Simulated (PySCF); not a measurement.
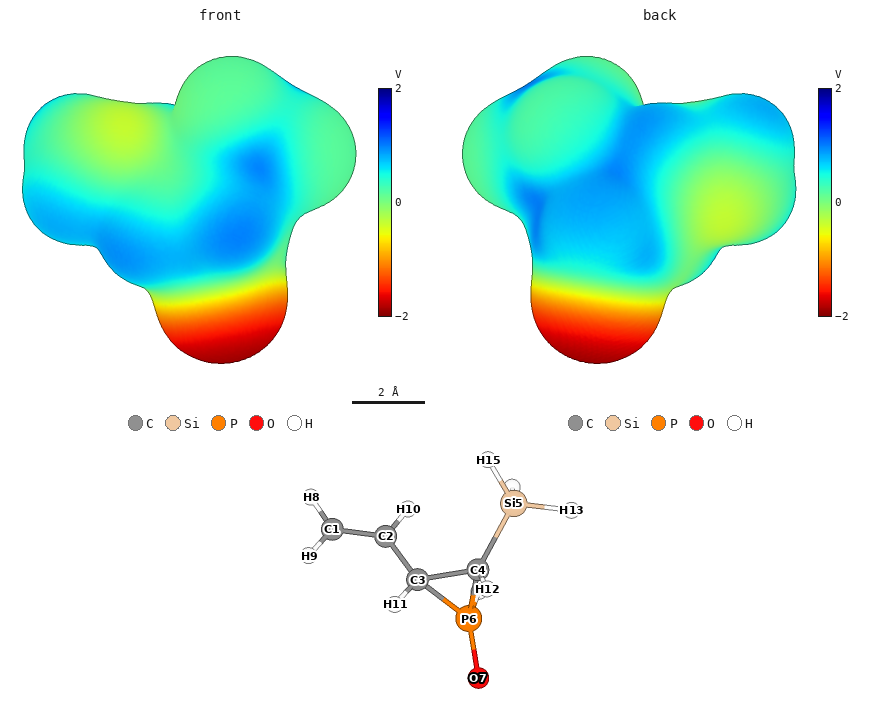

The picture shows: C4H9OPSi. The electrostatic potential painted on the density surface at 0.001 e/bohr³, seen from the front and from behind; red is negative and blue positive. The bare structure is drawn below in the same view.

Geometry: PBE0-D3(BJ)/def2-SVP.

The calculation used PySCF, PBE0/pcSseg-1, SCF density, gas phase, non-relativistic.

```xyz
16

C    -0.5536    2.3848   -1.1584
C    -0.1626    1.1445   -0.8535
C    -0.8657    0.2518    0.0860
C    -0.0742   -0.7663    0.9879
Si    1.7941   -0.9239    0.9600
P    -1.1518   -1.5019   -0.2395
O    -2.3943   -2.2916   -0.0130
H    -0.0032    2.9897   -1.8822
H    -1.4372    2.8359   -0.6967
H     0.7313    0.7354   -1.3412
H    -1.7117    0.7153    0.6093
H    -0.4928   -0.8318    2.0015
H     2.1851   -2.0656    1.8380
H     2.2627   -1.2013   -0.4331
H     2.4486    0.3294    1.4416
H    -0.3358   -1.8457   -1.3474
```

> Describe the electrostatic potential map.

The most negative region (about −1.9 V, or −44 kcal/mol for a unit charge) lies over O7, the most positive (about +1.0 V, or +23 kcal/mol for a unit charge) over the H, P and Si atoms. O7 is a likely acceptor of a hydrogen bond.

> What dipole moment does the calculation give?

Its dipole moment is 3.40 D.

Timing: the PBE0/pcSseg-1 NMR shielding run behind this (16 atoms in its input) took 47 s on one thread of Intel Xeon Platinum 8259CL, with a peak memory of 0.86 GiB. The host was shared, so the time is rough.
